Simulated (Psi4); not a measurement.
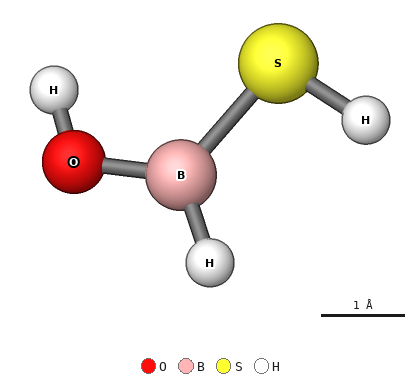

*The structure (ball-and-stick view, seen at a tilt).*

Bond lengths as drawn: B–H 1.19 Å, B–O 1.35 Å, B–S 1.81 Å, H–O 0.96 Å and H–S 1.34 Å.

Energy and gradient calculation of BH₃SO

- system: BH₃SO, SMILES OBS
- method: B3LYP/6-31G*, RKS (Psi4 1.11)

The geometry comes from this level: PBE0-D4/def2-TZVP.

The input (run.py):
```python
import numpy as np
from ase.calculators.psi4 import Psi4
from ase.io import read

a = read('bh3os.xyz')
calc = Psi4(atoms=a, method='b3lyp', basis='6-31G*', memory='1600MB', num_threads=1, charge=0, multiplicity=1, label='calc', reference='rks')
calc.psi4.set_options({'puream': False, 'e_convergence': 1e-09, 'd_convergence': 1e-08, 'scf_type': 'pk', 'dft_radial_points': 99, 'dft_spherical_points': 590})
a.calc = calc

forces = a.get_forces()
print(f'energy: {a.get_potential_energy():.6f} eV')
print('forces / eV A^-1')
print(np.round(forces, 5))
```

File bh3os.xyz:
```
6
BH3OS
O     -1.104400    -0.090400    -1.001800
B      0.054600     0.169700    -0.358100
S      0.336900    -0.392500     1.342100
H     -1.753100    -0.587100    -0.495400
H      0.894300     0.783600    -0.941900
H      1.571700     0.116600     1.455100
```

Command:
```bash
python run.py
```

What the program printed:
```
gradient() will perform analytic gradient computation.

   => Loading Basis Set <=

    Name: 6-31G*
    Role: ORBITAL
    Keyword: BASIS

         ---------------------------------------------------------
                                   SCF
                              RKS Reference
                        1 Threads,   1525 MiB Core
         ---------------------------------------------------------

  ==> Geometry <==

    Molecular point group: c1
    Full point group: C1

    Geometry (in Angstrom), charge = 0, multiplicity = 1:

       Center              X                  Y                   Z               Mass
    ------------   -----------------  -----------------  -----------------  -----------------
         O           -1.014499558012     0.100103122748    -1.372148465518    15.994914619570
         B            0.144500441988     0.360203122748    -0.728448465518    11.009305360000
         S            0.426800441988    -0.201996877252     0.971751534482    31.972071174400
         H           -1.663199558012    -0.396596877252    -0.865748465518     1.007825032230
         H            0.984200441988     0.974103122748    -1.312248465518     1.007825032230
         H            1.661600441988     0.307103122748     1.084751534482     1.007825032230

  Running in c1 symmetry.

  Rotational constants: A =      1.60960  B =      0.18221  C =      0.16368 [cm^-1]
  Rotational constants: A =  48254.50092  B =   5462.51912  C =   4907.03196 [MHz]
  Nuclear repulsion =   88.768868479857858

  Charge       = 0
  Multiplicity = 1
  Electrons    = 32
  Nalpha       = 16
  Nbeta        = 16

  ==> Algorithm <==

  SCF Algorithm Type is PK.
  DIIS enabled.
  MOM disabled.
  Fractional occupation disabled.
  Guess Type is SAD.
  Energy threshold   = 1.00e-09
  Density threshold  = 1.00e-08
  Integral threshold = 1.00e-12

  ==> Primary Basis <==

  Basis Set: 6-31G*
    Blend: 6-31G*
    Number of shells: 26
    Number of basis functions: 55
    Number of Cartesian functions: 55
    Spherical Harmonics?: false
    Max angular momentum: 2

  ==> DFT Potential <==

   => LibXC <=

    Version 7.1.2

   => Composite Functional: B3LYP <=

    B3LYP Hyb-GGA Exchange-Correlation Functional

    Deriv               =              1
    GGA                 =           TRUE
    Meta                =          FALSE

    Exchange Hybrid     =           TRUE
    MP2 Hybrid          =          FALSE

   => Exchange Functionals <=

    0.0800   Slater exchange
    0.7200         Becke 88

   => Exact (HF) Exchange <=

    0.2000               HF

   => Correlation Functionals <=

    0.1900   Vosko, Wilk & Nusair (VWN5_RPA)
    0.8100   Lee, Yang & Parr

   => LibXC Density Thresholds  <==

    XC_HYB_GGA_XC_B3LYP:  1.00E-15

   => Molecular Quadrature <=

    Radial Scheme          =       TREUTLER
    Pruning Scheme         =           NONE
    Nuclear Scheme         =       TREUTLER

    Blocking Scheme        =         OCTREE
    BS radius alpha        =              1
    Pruning alpha          =              1
    Radial Points          =             99
    Spherical Points       =            590
    Total Points           =         331457
    Total Blocks           =           2464
    Max Points             =            256
    Max Functions          =             54
    Weights Tolerance      =       1.00E-15

  ==> Integral Setup <==

  Using in-core PK algorithm.
   Calculation information:
      Number of atoms:                   6
      Number of AO shells:              26
      Number of primitives:             69
      Number of atomic orbitals:        55
      Number of basis functions:        55

      Integral cutoff                 1.00e-12
      Number of threads:                 1

  Performing in-core PK
  Using 2373140 doubles for integral storage.
  We computed 59174 shell quartets total.
  Whereas there are 61776 unique shell quartets.

  ==> DiskJK: Disk-Based J/K Matrices <==

    J tasked:                  Yes
    K tasked:                  Yes
    wK tasked:                  No
    Memory [MiB]:              680
    Schwarz Cutoff:          1E-12

  Cached 100.0% of DFT collocation blocks in 0.453 [GiB].

  Minimum eigenvalue in the overlap matrix is 8.7578047459E-03.
  Reciprocal condition number of the overlap matrix is 1.4321440714E-03.
    Using symmetric orthogonalization.

  ==> Pre-Iterations <==

  SCF Guess: Superposition of Atomic Densities via on-the-fly atomic UHF (no occupation information).

   -------------------------
    Irrep   Nso     Nmo
   -------------------------
     A         55      55
   -------------------------
    Total      55      55
   -------------------------

  ==> Iterations <==

                        Total Energy        Delta E     RMS |[F,P]|

   @RKS iter SAD:  -499.72953134877321   -4.99730e+02   0.00000e+00
   @RKS iter   1:  -499.97576319696321   -2.46232e-01   1.11793e-02 ADIIS/DIIS
   @RKS iter   2:  -499.77921607467965    1.96547e-01   1.72469e-02 ADIIS/DIIS
   @RKS iter   3:  -500.12987028598729   -3.50654e-01   2.09467e-03 ADIIS/DIIS
   @RKS iter   4:  -500.13697668108762   -7.10640e-03   3.75411e-04 ADIIS/DIIS
   @RKS iter   5:  -500.13720857670552   -2.31896e-04   9.25285e-05 DIIS
   @RKS iter   6:  -500.13722521218972   -1.66355e-05   1.69592e-05 DIIS
   @RKS iter   7:  -500.13722567313948   -4.60950e-07   3.39070e-06 DIIS
   @RKS iter   8:  -500.13722569144306   -1.83036e-08   1.38540e-06 DIIS
   @RKS iter   9:  -500.13722569511737   -3.67430e-09   2.22453e-07 DIIS
   @RKS iter  10:  -500.13722569521349   -9.61222e-11   2.88589e-08 DIIS
   @RKS iter  11:  -500.13722569521445   -9.66338e-13   4.59512e-09 DIIS
  Energy and wave function converged.

  ==> Post-Iterations <==

   Electrons on quadrature grid:
      Ntotal   =   32.0000001681 ; deviation = 1.681e-07

    Orbital Energies [Eh]
    ---------------------

    Doubly Occupied:

       1A    -88.876285     2A    -19.181525     3A     -7.943450
       4A     -6.798334     5A     -5.907535     6A     -5.902936
       7A     -5.899972     8A     -1.042809     9A     -0.747056
      10A     -0.580428    11A     -0.468270    12A     -0.420978
      13A     -0.380142    14A     -0.378416    15A     -0.311869
      16A     -0.274150

    Virtual:

      17A      0.007144    18A      0.015762    19A      0.083181
      20A      0.114109    21A      0.186084    22A      0.227181
      23A      0.337307    24A      0.354436    25A      0.365365
      26A      0.372721    27A      0.431980    28A      0.450834
      29A      0.568828    30A      0.670717    31A      0.714791
      32A      0.737464    33A      0.756308    34A      0.762883
      35A      0.867516    36A      0.929825    37A      0.939647
      38A      0.970631    39A      0.986521    40A      1.136539
      41A      1.218388    42A      1.254047    43A      1.355995
      44A      1.419648    45A      1.577192    46A      1.714488
      47A      1.784241    48A      1.844141    49A      2.240925
      50A      2.247037    51A      2.511729    52A      2.789379
      53A      3.428887    54A      3.767015    55A      3.934037

    Final Occupation by Irrep:
              A
    DOCC [    16 ]
    NA   [    16 ]
    NB   [    16 ]

  @RKS Final Energy:  -500.13722569521445

   => Energetics <=

    Nuclear Repulsion Energy =             88.7688684798578578
    One-Electron Energy =                -864.8410916300545068
    Two-Electron Energy =                 307.7987867616901667
    DFT Exchange-Correlation Energy =     -31.8637893067079290
    Empirical Dispersion Energy =           0.0000000000000000
    VV10 Nonlocal Energy =                  0.0000000000000000
    Total Energy =                       -500.1372256952144539

Computation Completed

Properties will be evaluated at   0.000000,   0.000000,   0.000000 [a0]

Properties computed using the SCF density matrix

 Multipole Moments:

 ------------------------------------------------------------------------------------
     Multipole            Electronic (a.u.)      Nuclear  (a.u.)        Total (a.u.)
 ------------------------------------------------------------------------------------

 L = 1.  Multiply by 2.5417464519 to convert [e a0] to [Debye]
 Dipole X            :         -0.8613724            0.7897433           -0.0716291
 Dipole Y            :         -0.5841858            0.4809352           -0.1032506
 Dipole Z            :          0.4866670           -0.3111451            0.1755219
 Magnitude           :                                                    0.2158689

 ------------------------------------------------------------------------------------

	total time  =          8 seconds =       0.13 minutes

         ------------------------------------------------------------
                                   SCF GRAD
         ------------------------------------------------------------

  ==> Geometry <==

    Molecular point group: c1
    Full point group: C1

    Geometry (in Angstrom), charge = 0, multiplicity = 1:

       Center              X                  Y                   Z               Mass
    ------------   -----------------  -----------------  -----------------  -----------------
         O           -1.014499558012     0.100103122748    -1.372148465518    15.994914619570
         B            0.144500441988     0.360203122748    -0.728448465518    11.009305360000
         S            0.426800441988    -0.201996877252     0.971751534482    31.972071174400
         H           -1.663199558012    -0.396596877252    -0.865748465518     1.007825032230
         H            0.984200441988     0.974103122748    -1.312248465518     1.007825032230
         H            1.661600441988     0.307103122748     1.084751534482     1.007825032230

  Nuclear repulsion =   88.768868479857858

  ==> Basis Set <==

  Basis Set: 6-31G*
    Blend: 6-31G*
    Number of shells: 26
    Number of basis functions: 55
    Number of Cartesian functions: 55
    Spherical Harmonics?: false
    Max angular momentum: 2

  ==> DirectJKGrad: Integral-Direct SCF Gradients <==

    Gradient:                    1
    J tasked:                  Yes
    K tasked:                  Yes
    wK tasked:                  No
    Integrals threads:           1
    Schwarz Cutoff:          1E-12

  ==> DFT Potential <==

   => LibXC <=

    Version 7.1.2

   => Composite Functional: B3LYP <=

    B3LYP Hyb-GGA Exchange-Correlation Functional

    Deriv               =              1
    GGA                 =           TRUE
    Meta                =          FALSE

    Exchange Hybrid     =           TRUE
    MP2 Hybrid          =          FALSE

   => Exchange Functionals <=

    0.0800   Slater exchange
    0.7200         Becke 88

   => Exact (HF) Exchange <=

    0.2000               HF

   => Correlation Functionals <=

    0.1900   Vosko, Wilk & Nusair (VWN5_RPA)
    0.8100   Lee, Yang & Parr

   => LibXC Density Thresholds  <==

    XC_HYB_GGA_XC_B3LYP:  1.00E-15

   => Molecular Quadrature <=

    Radial Scheme          =       TREUTLER
    Pruning Scheme         =           NONE
    Nuclear Scheme         =       TREUTLER

    Blocking Scheme        =         OCTREE
    BS radius alpha        =              1
    Pruning alpha          =              1
    Radial Points          =             99
    Spherical Points       =            590
    Total Points           =         331457
    Total Blocks           =           2464
    Max Points             =            256
    Max Functions          =             54
    Weights Tolerance      =       1.00E-15

  -Total Gradient:
     Atom            X                  Y                   Z
    ------   -----------------  -----------------  -----------------
       1       -0.002141359850    -0.004133525073     0.007808531196
       2       -0.001027651697    -0.002231278366     0.004399392168
       3        0.000867285711     0.002767611263    -0.005874849396
       4        0.005122813587     0.004193109682    -0.004663049522
       5        0.000817370948     0.000315721967     0.000117439810
       6       -0.003631409327    -0.000904634595    -0.001796924013

	total time  =          3 seconds =       0.05 minutes
```

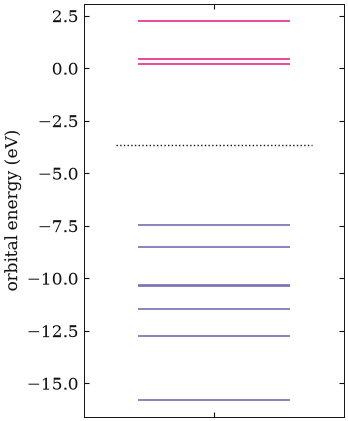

*Orbital energies near the frontier; the dotted line parts filled from empty levels, and levels within 0.02 eV of each other stand side by side.*

Highest filled −7.46 eV, lowest empty 0.19 eV, 7.65 eV apart.

Results in brief:

- outcome: converged
- total energy: −500.137226 hartree
- basis functions: 55
- largest force: 0.467 eV/Å
- HOMO: −7.46 eV
- LUMO: 0.19 eV
- dipole moment: 0.55 D
- hardware: 1 thread of Intel Xeon @ 2.50GHz (Skylake/Cascade Lake), 16 GiB of memory available, shared host
- wall time: 13 s
- peak memory: 0.72 GiB
